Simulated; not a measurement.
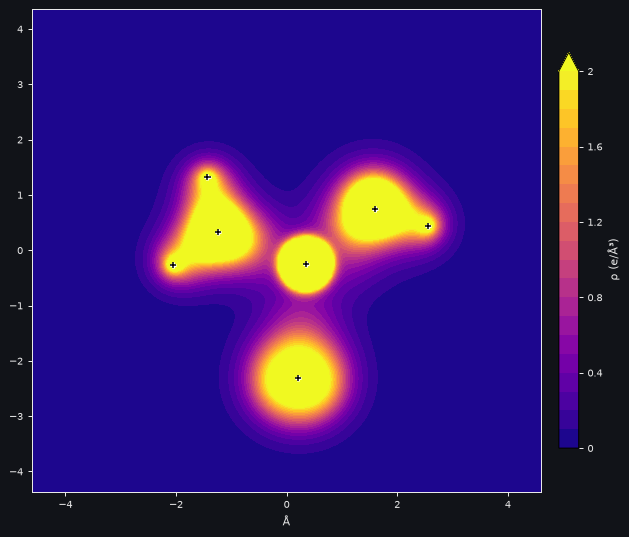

The total electron density on a plane through atoms (crosses mark nuclei in the plane).

Level of theory: isolated molecule in a Gaussian basis; Kohn-Sham density functional theory, functional PBE0.

Candidates:
A. CH2AlO (SMILES O=[C+][AlH2]) (charge +1)
B. ClH3N2Si (SMILES N=[Si](N)Cl)
C. CH2F3Si (SMILES FC[Si+](F)F) (charge +1)

### Which candidate gave the map?

Candidate B: ClH3N2Si on the molecular plane, which holds Cl, N, Si and H. Si–N (1.59 Å): the density is about 1.4 e/Å³ at the midpoint. Si–Cl (2.07 Å): ρ at the midpoint is about 0.87 e/Å³.

Timing: 3 timed runs behind this took 3.6 to 17 s of wall time each, on one thread of Arm Neoverse N1 or Intel Xeon Platinum 8259CL (Skylake/Cascade Lake). Shared hosts; development build.
